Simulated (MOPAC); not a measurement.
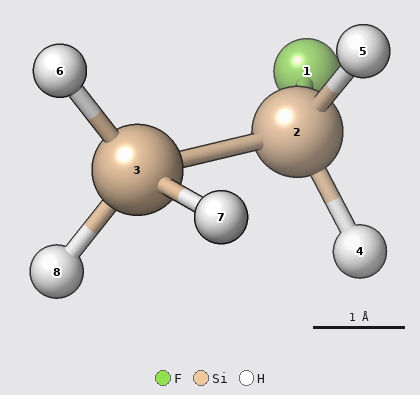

Figure 1. The input geometry (ball-and-stick view, seen at a tilt; atoms are numbered from 1 in the order of the input).

**Run report: Si2H5F, frequency calculation (part 1 of 2)**

System: Si2H5F.
Method: PM6-DH+, closed shell, dispersion DH+ (MOPAC 23.2.5).

The geometry was optimised with PM6-DH+.

## The input (fh5si2.mop)
```
FORCE THERMO PM6-DH+ AUX(PRECISION=6) THREADS=1
FH5Si2, PM6-DH+

F -2.037668 1 1.061376 1 -0.393952 1
Si -0.557382 1 0.493232 1 -0.624069 1
Si 0.523969 1 -0.557698 1 0.773814 1
H -0.610324 1 -0.426462 1 -1.792028 1
H 0.317945 1 1.651148 1 -0.949240 1
H 1.096737 1 0.116072 1 1.982346 1
H 1.596271 1 -0.594242 1 -0.316315 1
H 0.165684 1 -1.965830 1 1.136321 1
```

Run on 1 thread of AMD EPYC (Zen 3), 192 GiB of memory available, shared host.

Launched with:
```bash
mopac fh5si2.mop
```

## Output
```
MOPAC v23.2.5
PM6-DH+ CALCULATION RESULTS

 *  PM6-DH+    - CORRECT DISPERSION AND HYDROGEN BOND TERMS USING PM6-DH+
 *  FORCE      - FORCE CALCULATION SPECIFIED
 *  THREADS=1  - MULTI-THREADING NOT USED
 *  AUX        - OUTPUT AUXILIARY INFORMATION
 *  THERMO     - THERMODYNAMIC QUANTITIES TO BE CALCULATED
FORCE THERMO PM6-DH+ AUX(PRECISION=6) THREADS=1
 FH5Si2, PM6-DH+

   ATOM   CHEMICAL          X               Y               Z
  NUMBER   SYMBOL      (ANGSTROMS)     (ANGSTROMS)     (ANGSTROMS)

     1       F         -2.03766800  *   1.06137600  *  -0.39395200  *
     2      Si         -0.55738200  *   0.49323200  *  -0.62406900  *
     3      Si          0.52396900  *  -0.55769800  *   0.77381400  *
     4       H         -0.61032400  *  -0.42646200  *  -1.79202800  *
     5       H          0.31794500  *   1.65114800  *  -0.94924000  *
     6       H          1.09673700  *   0.11607200  *   1.98234600  *
     7       H          1.59627100  *  -0.59424200  *  -0.31631500  *
     8       H          0.16568400  *  -1.96583000  *   1.13632100  *

          CARTESIAN COORDINATES

    NO.       ATOM           X           Y           Z

     1         F         -2.0377      1.0614     -0.3940
     2        Si         -0.5574      0.4932     -0.6241
     3        Si          0.5240     -0.5577      0.7738
     4         H         -0.6103     -0.4265     -1.7920
     5         H          0.3179      1.6511     -0.9492
     6         H          1.0967      0.1161      1.9823
     7         H          1.5963     -0.5942     -0.3163
     8         H          0.1657     -1.9658      1.1363

 "Third-Generation Hydrogen-Bonding Corrections for Semiempirical QM Methods and Force Fields"

           Empirical Formula: H5 F Si2  =     8 atoms

      MOLECULAR POINT GROUP   :   Cs

      RHF CALCULATION, NO. OF DOUBLY OCCUPIED LEVELS = 10

          *********************************************
          *                                           *
          *                 WARNING                   *
          *                                           *
          *********************************************

          Dispersion parameters missing for Silicon

          *********************************************
          *                                           *
          *              END OF WARNING               *
          *                                           *
          *********************************************

          HEAT OF FORMATION =     -78.817394 KCALS/MOLE

          CARTESIAN COORDINATE DERIVATIVES

   NUMBER  ATOM         X            Y            Z

     1       F     -0.003032     0.000058    -0.001162
     2      Si     -0.001662    -0.002835     0.000032
     3      Si      0.000611     0.001815    -0.000235
     4       H      0.003794     0.000118     0.002290
     5       H     -0.001284    -0.000515    -0.001280
     6       H      0.001658     0.002545    -0.004219
     7       H      0.001192    -0.002759     0.000095
     8       H     -0.001279     0.001574     0.004478

 DIPOLE           X         Y         Z       TOTAL
 POINT-CHG.     2.910     0.293     0.000     2.925
 HYBRID        -1.195     0.246    -0.000     1.220
 SUM            1.715     0.539     0.000     1.798

          GRADIENT NORM =   0.01042

          MOLECULAR WEIGHT =   80.21

          ROTATIONAL CONSTANTS IN CM(-1)

          A =    0.69630434   B =    0.11641290   C =    0.10729112

           PRINCIPAL MOMENTS OF INERTIA IN UNITS OF 10**(-40)*GRAM-CM**2

          A =       40.2019   B =      240.4609   C =      260.9047

          ORIENTATION OF MOLECULE IN FORCE CALCULATION

    NO.       ATOM         X         Y         Z

     1          F      -1.7055   -0.6463   -0.0000
     2         Si      -0.1034   -0.6463   -0.0000
     3         Si       1.0676    1.0439   -0.0000
     4          H       0.3416   -1.3825    1.2135
     5          H       0.3415   -1.3833   -1.2131
     6          H       1.1843    1.9101   -1.2160
     7          H       2.2279    0.0472   -0.0000
     8          H       1.1839    1.9095    1.2165

    FIRST DERIVATIVES WILL BE USED IN THE CALCULATION OF SECOND DERIVATIVES

          ESTIMATED TIME TO COMPLETE CALCULATION =        0.38 SECONDS

    FOR POINT-GROUP Cs   THERE ARE   2 UNIQUE SYMMETRY FUNCTIONS.

 STEP:   1 TIME =     0.00 SECS, INTEGRAL =      0.00 TIME LEFT: 172799.99
 STEP:   2 TIME =     0.00 SECS, INTEGRAL =      0.01 TIME LEFT: 172799.98
 STEP:   3 TIME =     0.00 SECS, INTEGRAL =      0.01 TIME LEFT: 172799.98
 STEP:   4 TIME =     0.01 SECS, INTEGRAL =      0.02 TIME LEFT: 172799.97
 STEP:   5 TIME =     0.01 SECS, INTEGRAL =      0.03 TIME LEFT: 172799.96
 STEP:   6 TIME =     0.01 SECS, INTEGRAL =      0.04 TIME LEFT: 172799.96
 STEP:   7 TIME =     0.01 SECS, INTEGRAL =      0.04 TIME LEFT: 172799.95
 STEP:   8 TIME =     0.01 SECS, INTEGRAL =      0.05 TIME LEFT: 172799.94
 STEP:   9 TIME =     0.01 SECS, INTEGRAL =      0.06 TIME LEFT: 172799.93
 STEP:  10 TIME =     0.00 SECS, INTEGRAL =      0.06 TIME LEFT: 172799.93
 STEP:  11 TIME =     0.00 SECS, INTEGRAL =      0.07 TIME LEFT: 172799.93
 STEP:  12 TIME =     0.01 SECS, INTEGRAL =      0.07 TIME LEFT: 172799.92
 STEP:  13                       INTEGRAL =      0.07 TIME LEFT: 172799.92
 STEP:  14                       INTEGRAL =      0.07 TIME LEFT: 172799.92
 STEP:  15                       INTEGRAL =      0.07 TIME LEFT: 172799.92
 STEP:  16 TIME =     0.01 SECS, INTEGRAL =      0.08 TIME LEFT: 172799.91
 STEP:  17 TIME =     0.01 SECS, INTEGRAL =      0.09 TIME LEFT: 172799.90
 STEP:  18 TIME =     0.00 SECS, INTEGRAL =      0.09 TIME LEFT: 172799.90
 STEP:  19 TIME =     0.00 SECS, INTEGRAL =      0.10 TIME LEFT: 172799.89
 STEP:  20 TIME =     0.01 SECS, INTEGRAL =      0.11 TIME LEFT: 172799.89
 STEP:  21 TIME =     0.01 SECS, INTEGRAL =      0.11 TIME LEFT: 172799.88
 STEP:  22                       INTEGRAL =      0.11 TIME LEFT: 172799.88
 STEP:  23                       INTEGRAL =      0.11 TIME LEFT: 172799.88
 STEP:  24                       INTEGRAL =      0.11 TIME LEFT: 172799.88

(To convert to Hartree/Bohr^2, multiply by (10^(-21) x N x a0^2)/(4.184 x 627.51) =  0.0642)

           FORCE MATRIX IN MILLIDYNES/ANGSTROM

                  F  1      Si  2      Si  3       H  4       H  5       H  6
 ------------------------------------------------------------------------------
     F    1   3.403633
    Si    2   3.393530   7.478946
    Si    3   0.131399   1.879300   6.570373
     H    4   0.184619   2.499559   0.182565   2.586970
     H    5   0.184590   2.499534   0.182913   0.179540   2.586970
     H    6   0.017145   0.145033   2.436610   0.044236   0.023436   2.528274
     H    7   0.066575   0.275840   2.303490   0.038405   0.038221   0.183313
     H    8   0.017077   0.145386   2.436016   0.023506   0.044210   0.187741

                  H  7       H  8
 ------------------------------
     H    7   2.451870
     H    8   0.182538   2.528274

          HEAT OF FORMATION =     -78.817394 KCALS/MOLE

          ZERO POINT ENERGY      25.536 KCAL/MOL

           NORMAL COORDINATE ANALYSIS (Total motion = 1 Angstrom)

   Root No.       1         2         3         4         5         6         7         8

                 1 A'      1 A"      2 A"      2 A'      3 A'      3 A"      4 A"      4 A'

                 148.3     149.3     233.2     274.7     488.9     530.3     663.9     693.6

           1    0.0175   -0.0000   -0.0000   -0.0612   -0.0135   -0.0000    0.0000    0.1362
           2    0.0889   -0.0000    0.0000   -0.0522    0.0005    0.0000   -0.0000   -0.0132
           3    0.0000    0.0064   -0.0418    0.0000   -0.0000    0.0118   -0.0200    0.0000
           4    0.0202   -0.0000    0.0000   -0.0374   -0.0050   -0.0000    0.0000   -0.0712
           5   -0.0723    0.0000   -0.0000   -0.0116   -0.0502    0.0000   -0.0000    0.0086
           6   -0.0000   -0.0010    0.0423   -0.0000    0.0000   -0.0345    0.0086    0.0000
           7   -0.0241    0.0000    0.0000    0.0802    0.0096    0.0000   -0.0000    0.0053
           8    0.0101    0.0000   -0.0000    0.0339    0.0594   -0.0000    0.0000    0.0025
           9   -0.0000    0.0086   -0.0036   -0.0000    0.0000    0.0280    0.0130   -0.0000
          10   -0.0104   -0.0175    0.0027   -0.0554   -0.0755   -0.0614    0.3512   -0.3256
          11   -0.1068   -0.1764   -0.1044   -0.0395   -0.0830    0.1614    0.1035   -0.0454
          12   -0.0134   -0.1062   -0.0256   -0.0129    0.0010    0.0913   -0.0554    0.0499
          13   -0.0103    0.0175   -0.0027   -0.0554   -0.0755    0.0614   -0.3512   -0.3256
          14   -0.1068    0.1764    0.1044   -0.0395   -0.0830   -0.1614   -0.1035   -0.0454
          15    0.0133   -0.1062   -0.0256    0.0128   -0.0010    0.0913   -0.0554   -0.0499
          16   -0.1670   -0.0075   -0.2335   -0.1018    0.2149   -0.1861    0.0209   -0.0476
          17    0.0288   -0.1809    0.0293    0.0685    0.0274   -0.1304   -0.0817    0.0046
          18   -0.0020   -0.1248   -0.0068    0.0048   -0.0018   -0.0862   -0.0440   -0.0058
          19    0.1352   -0.0000   -0.0000    0.2749   -0.1525   -0.0000   -0.0000    0.0153
          20    0.2138   -0.0000    0.0000    0.3031   -0.1558   -0.0000    0.0000    0.0189
          21    0.0000    0.1311   -0.2265   -0.0000    0.0000   -0.0489   -0.0275   -0.0000
          22   -0.1670    0.0075    0.2335   -0.1018    0.2149    0.1861   -0.0209   -0.0476
          23    0.0288    0.1809   -0.0293    0.0685    0.0275    0.1305    0.0817    0.0046
          24    0.0020   -0.1248   -0.0068   -0.0048    0.0018   -0.0862   -0.0439    0.0058

   Root No.       9        10        11        12        13        14        15        16

                 5 A'      6 A'      5 A"      7 A'      8 A'      9 A'     10 A'     11 A'

                 804.4     833.4     852.5     862.3     876.8    2037.6    2089.0    2100.5

           1   -0.0283   -0.0162   -0.0000    0.0096   -0.0060   -0.0004   -0.0003    0.0018
           2   -0.0082   -0.0003    0.0000   -0.0019   -0.0028   -0.0001    0.0000    0.0004
           3    0.0000    0.0000   -0.0015   -0.0000    0.0000   -0.0000   -0.0000   -0.0000
           4    0.0420    0.0244   -0.0000   -0.0088    0.0143   -0.0001    0.0012   -0.0112
           5    0.0260   -0.0075    0.0000    0.0126    0.0131   -0.0016   -0.0002    0.0137
           6    0.0000    0.0000   -0.0004    0.0000   -0.0000   -0.0000   -0.0000    0.0000
           7   -0.0001   -0.0132    0.0000   -0.0177   -0.0152   -0.0125    0.0061   -0.0011
           8    0.0015   -0.0042   -0.0000   -0.0014   -0.0236    0.0016   -0.0199    0.0008
           9   -0.0000   -0.0000   -0.0159    0.0000   -0.0000    0.0000    0.0000   -0.0000
          10   -0.1946   -0.1498    0.0575    0.0503   -0.0712   -0.0094   -0.0038    0.1291
          11   -0.1872    0.1613    0.0171   -0.1069   -0.0876    0.0231    0.0033   -0.2090
          12   -0.0338    0.1654   -0.0131   -0.0944   -0.0259   -0.0377   -0.0057    0.3519
          13   -0.1946   -0.1498   -0.0575    0.0503   -0.0712   -0.0094   -0.0038    0.1292
          14   -0.1872    0.1613   -0.0171   -0.1069   -0.0876    0.0231    0.0033   -0.2090
          15    0.0338   -0.1654   -0.0131    0.0944    0.0259    0.0377    0.0056   -0.3519
          16   -0.0976    0.0958   -0.1911    0.1635    0.1072    0.0081    0.0257    0.0035
          17   -0.0840   -0.0585    0.1020   -0.1218    0.2259    0.1237    0.1875    0.0194
          18   -0.0664   -0.0312    0.0456   -0.0724    0.1814   -0.1761   -0.2710   -0.0286
          19   -0.0494    0.0994    0.0000    0.1306    0.0658    0.3624   -0.2418    0.0413
          20   -0.0700    0.1263   -0.0000    0.1794    0.0706   -0.2904    0.1799   -0.0307
          21   -0.0000    0.0000    0.4166    0.0000   -0.0000   -0.0000    0.0000    0.0000
          22   -0.0976    0.0958    0.1911    0.1635    0.1072    0.0081    0.0257    0.0035
          23   -0.0840   -0.0585   -0.1020   -0.1218    0.2259    0.1236    0.1875    0.0194
          24    0.0664    0.0312    0.0456    0.0724   -0.1813    0.1761    0.2710    0.0286

   Root No.      17        18

                 6 A"      7 A"

                2102.3    2122.1

           1    0.0000    0.0000
           2   -0.0000   -0.0000
           3    0.0000   -0.0004
           4    0.0000    0.0000
           5   -0.0000    0.0000
           6    0.0009   -0.0263
           7   -0.0000   -0.0000
           8    0.0000    0.0000
           9   -0.0262   -0.0016
          10   -0.0071    0.1383
          11    0.0085   -0.2372
          12   -0.0162    0.3757
          13    0.0071   -0.1383
          14   -0.0085    0.2372
          15   -0.0162    0.3757
          16   -0.0355   -0.0021
          17   -0.2733   -0.0113
          18    0.3720    0.0153
          19    0.0000   -0.0000
          20    0.0000    0.0000
          21   -0.0076    0.0026
          22    0.0355    0.0021
          23    0.2733    0.0113
          24    0.3720    0.0153

           MASS-WEIGHTED COORDINATE ANALYSIS (NORMAL COORDINATES)

   Root No.       1         2         3         4         5         6         7         8

                 1 A'      1 A"      2 A"      2 A'      3 A'      3 A"      4 A"      4 A'

                 148.3     149.3     233.2     274.7     488.9     530.3     663.9     693.6

           1    0.1101   -0.0000   -0.0000   -0.3479   -0.1004   -0.0000    0.0000    0.6952
           2    0.5599   -0.0000    0.0000   -0.2967    0.0036    0.0000   -0.0000   -0.0672
           3    0.0000    0.0617   -0.3499    0.0000   -0.0000    0.1011   -0.1566    0.0000
           4    0.1543   -0.0000    0.0000   -0.2585   -0.0454   -0.0000    0.0000   -0.4416
           5   -0.5534    0.0000   -0.0000   -0.0799   -0.4530    0.0000   -0.0000    0.0537
           6   -0.0000   -0.0117    0.4312   -0.0000    0.0000   -0.3615    0.0823    0.0000
           7   -0.1845    0.0000    0.0000    0.5545    0.0871    0.0000   -0.0000    0.0327
           8    0.0770    0.0000   -0.0000    0.2343    0.5366   -0.0000    0.0000    0.0156
           9   -0.0000    0.1004   -0.0369   -0.0000    0.0000    0.2928    0.1237   -0.0000
          10   -0.0150   -0.0390    0.0051   -0.0726   -0.1292   -0.1218    0.6334   -0.3829
          11   -0.1549   -0.3923   -0.2014   -0.0517   -0.1420    0.3198    0.1867   -0.0534
          12   -0.0194   -0.2362   -0.0495   -0.0168    0.0017    0.1810   -0.0999    0.0586
          13   -0.0150    0.0390   -0.0052   -0.0726   -0.1292    0.1218   -0.6334   -0.3829
          14   -0.1548    0.3923    0.2014   -0.0517   -0.1420   -0.3198   -0.1867   -0.0534
          15    0.0193   -0.2362   -0.0494    0.0168   -0.0016    0.1810   -0.0999   -0.0586
          16   -0.2421   -0.0168   -0.4507   -0.1333    0.3674   -0.3689    0.0377   -0.0560
          17    0.0417   -0.4024    0.0566    0.0897    0.0469   -0.2585   -0.1474    0.0054
          18   -0.0029   -0.2776   -0.0131    0.0063   -0.0032   -0.1709   -0.0793   -0.0068
          19    0.1960   -0.0000   -0.0000    0.3599   -0.2608   -0.0000   -0.0000    0.0180
          20    0.3099   -0.0000    0.0000    0.3969   -0.2665   -0.0000    0.0000    0.0222
          21    0.0000    0.2916   -0.4372   -0.0000    0.0000   -0.0969   -0.0496   -0.0000
          22   -0.2421    0.0168    0.4507   -0.1333    0.3674    0.3689   -0.0377   -0.0560
          23    0.0418    0.4024   -0.0566    0.0897    0.0469    0.2586    0.1474    0.0054
          24    0.0029   -0.2776   -0.0131   -0.0063    0.0031   -0.1709   -0.0793    0.0068

   Root No.       9        10        11        12        13        14        15        16

                 5 A'      6 A'      5 A"      7 A'      8 A'      9 A'     10 A'     11 A'

                 804.4     833.4     852.5     862.3     876.8    2037.6    2089.0    2100.5

           1   -0.2317   -0.1458   -0.0000    0.0916   -0.0510   -0.0028   -0.0021    0.0126
           2   -0.0667   -0.0029    0.0000   -0.0180   -0.0238   -0.0009    0.0001    0.0027
           3    0.0000    0.0000   -0.0123   -0.0000    0.0000   -0.0000   -0.0000   -0.0000
           4    0.4175    0.2672   -0.0000   -0.1028    0.1482   -0.0013    0.0115   -0.0952
           5    0.2583   -0.0817    0.0000    0.1472    0.1352   -0.0150   -0.0021    0.1168
           6    0.0000    0.0000   -0.0038    0.0000   -0.0000   -0.0000   -0.0000    0.0001
           7   -0.0008   -0.1439    0.0000   -0.2056   -0.1575   -0.1175    0.0564   -0.0090
           8    0.0151   -0.0462   -0.0000   -0.0163   -0.2445    0.0147   -0.1856    0.0066
           9   -0.0000   -0.0000   -0.1567    0.0000   -0.0000    0.0000    0.0000   -0.0000
          10   -0.3666   -0.3103    0.1076    0.1108   -0.1395   -0.0168   -0.0067    0.2089
          11   -0.3527    0.3341    0.0319   -0.2356   -0.1718    0.0411    0.0059   -0.3381
          12   -0.0638    0.3427   -0.0244   -0.2082   -0.0507   -0.0669   -0.0100    0.5692
          13   -0.3666   -0.3103   -0.1076    0.1108   -0.1395   -0.0168   -0.0067    0.2089
          14   -0.3527    0.3341   -0.0319   -0.2357   -0.1718    0.0411    0.0059   -0.3381
          15    0.0638   -0.3426   -0.0244    0.2082    0.0507    0.0669    0.0100   -0.5691
          16   -0.1838    0.1983   -0.3572    0.3605    0.2101    0.0144    0.0453    0.0056
          17   -0.1582   -0.1211    0.1907   -0.2685    0.4428    0.2197    0.3307    0.0314
          18   -0.1251   -0.0646    0.0852   -0.1597    0.3555   -0.3127   -0.4778   -0.0462
          19   -0.0931    0.2059    0.0000    0.2878    0.1289    0.6437   -0.4264    0.0668
          20   -0.1318    0.2617   -0.0000    0.3954    0.1385   -0.5158    0.3173   -0.0496
          21   -0.0000    0.0000    0.7788    0.0000   -0.0000   -0.0000    0.0000    0.0000
          22   -0.1838    0.1983    0.3573    0.3605    0.2101    0.0144    0.0453    0.0056
          23   -0.1582   -0.1211   -0.1907   -0.2685    0.4428    0.2196    0.3306    0.0314
          24    0.1251    0.0645    0.0852    0.1596   -0.3555    0.3128    0.4778    0.0462

   Root No.      17        18

                 6 A"      7 A"

                2102.3    2122.1

           1    0.0000    0.0000
           2   -0.0000   -0.0000
           3    0.0002   -0.0027
           4    0.0000    0.0000
           5   -0.0000    0.0000
           6    0.0074   -0.2061
           7   -0.0000   -0.0000
           8    0.0000    0.0000
           9   -0.2066   -0.0124
          10   -0.0106    0.2055
          11    0.0126   -0.3524
          12   -0.0242    0.5581
          13    0.0106   -0.2055
          14   -0.0126    0.3524
          15   -0.0243    0.5581
          16   -0.0529   -0.0031
          17   -0.4080   -0.0168
          18    0.5553    0.0228
          19    0.0000   -0.0000
          20    0.0000    0.0000
          21   -0.0114    0.0039
          22    0.0530    0.0031
          23    0.4080    0.0168
          24    0.5554    0.0228

          DESCRIPTION OF VIBRATIONS

 VIBRATION          1    1A'         ATOM PAIR     ENERGY CONTRIBUTION    RADIAL
 FREQUENCY           148.30         F 1 -- Si2         +23.3% (191.3%)      0.2%
 TRANSITION DIPOLE   0.4428         Si2 -- Si3         +21.6% (183.9%)     20.7%
 TRAVEL (Ang.)       0.2973         Si3 -- H 7         +17.7% (166.9%)      9.4%
 REDUCED MASS        5.1448         Si2 -- H 5         +12.7% (141.0%)     37.1%
 EFFECTIVE MASS     77.1688         Si2 -- H 4         +12.7% (141.0%)     37.0%
 FORCE CONSTANT      0.0667
```

The MOPAC run behind this (8 atoms in its input) took 0.2 s of wall time on one thread of AMD EPYC 7R13 (Zen 3). The machine was shared with other jobs.
